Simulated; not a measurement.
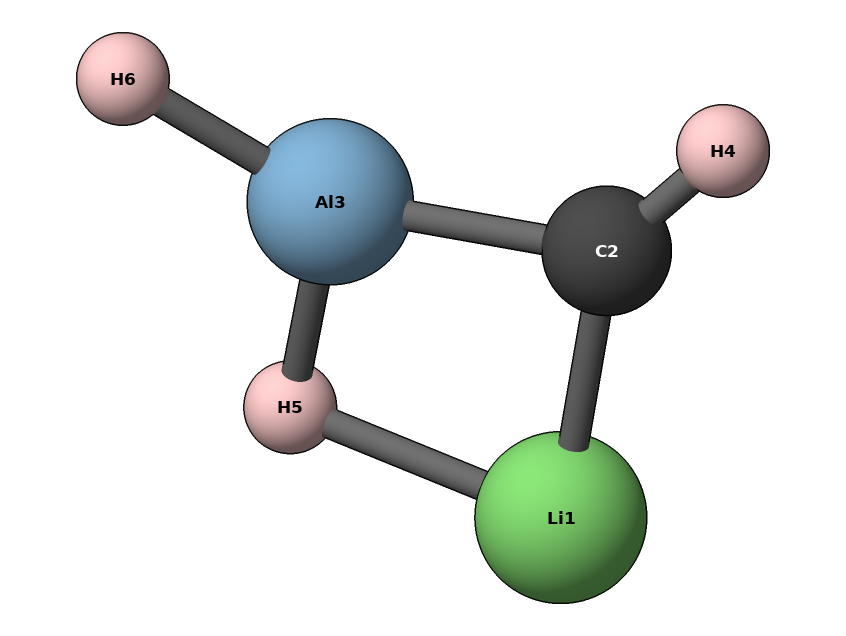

The questions are on Mulliken charges. State: neutral, doublet. Computed geometry: PBE0-D4/def2-TZVP optimisation. No frequency run is at hand to confirm it as a minimum. Method: UKS PBE0-D4/def2-TZVP.

List the Mulliken charges.

| atom | value (e) |
| --- | --- |
| Li1 | 0.70 |
| C2 | −0.76 |
| Al3 | 0.31 |
| H4 | 0.13 |
| H5 | −0.25 |
| H6 | −0.11 |

Mulliken values depend strongly on the basis set and can even reverse the polarity of a bond.

Time and hardware: the PBE0-D4/def2-TZVP run behind this (6 atoms in its input) needed 26 s of wall time on 2 threads of Arm Neoverse V2. The host was shared, and the program was a development build.
